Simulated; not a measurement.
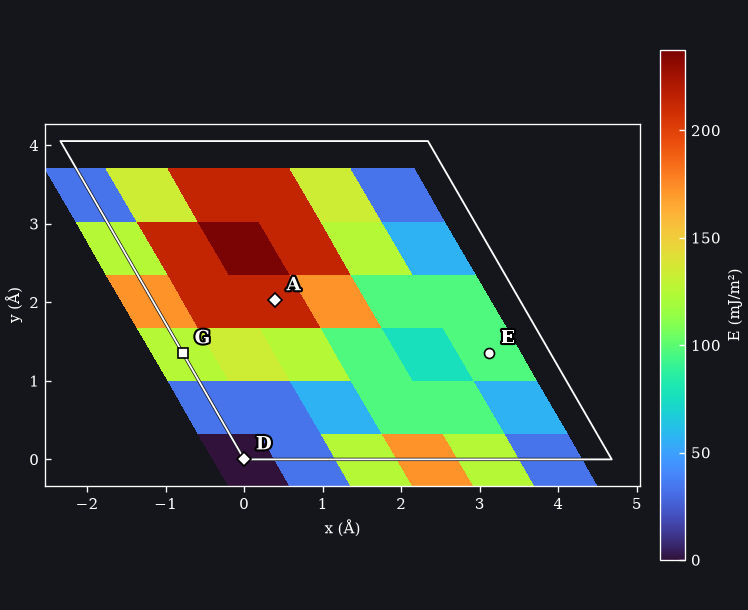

A bilayer of two CdTe sheets of the honeycomb type (4 atoms in the cell). The upper layer of a bilayer is slid over the lower one; relaxed at each slide: the heights of all atoms; the origin of the map has Te4 above Cd1. Places are given modulo a cell vector. The map is drawn in real space over the plane of the slide. The grid has 6 × 6 points; 10 points were computed and 26 follow by symmetry. Energies: mJ/m², counted from the lowest grid point. The relaxed layer distance jumps between some neighbouring points. Level of theory: DFT PBE+D3(BJ), scalar-relativistic, plane waves, PAW. Settings: cutoff 420 eV, k-mesh 6×6×1, gaussian smearing 0.05 eV, no spin polarisation.

The picture shows one coloured cell a grid point, the outline of one cell of the plane, lettered points.

**Is G the lowest point of the computed grid?**

No. G lies 125 mJ/m² above the lowest grid point, which is at (0/6, 0/6) of the cell vectors.

**Rank the lettered points by energy, lowest first.**

D (0 mJ/m²), E (97 mJ/m²), G (125 mJ/m²), A (214 mJ/m²).

PAW datasets: the set soft_1.

The run behind this (4 atoms in its input) needed 24 min of wall time on one thread of Intel Xeon Platinum 8175M (Skylake/Cascade Lake). Launch command: `dft run input.yaml --threads 1 --pin off --max-ram 3072MiB --backend cpu --events-out ev --progress --plain --runs-dir out`. The host was shared, so the time is rough. The program was a development build.
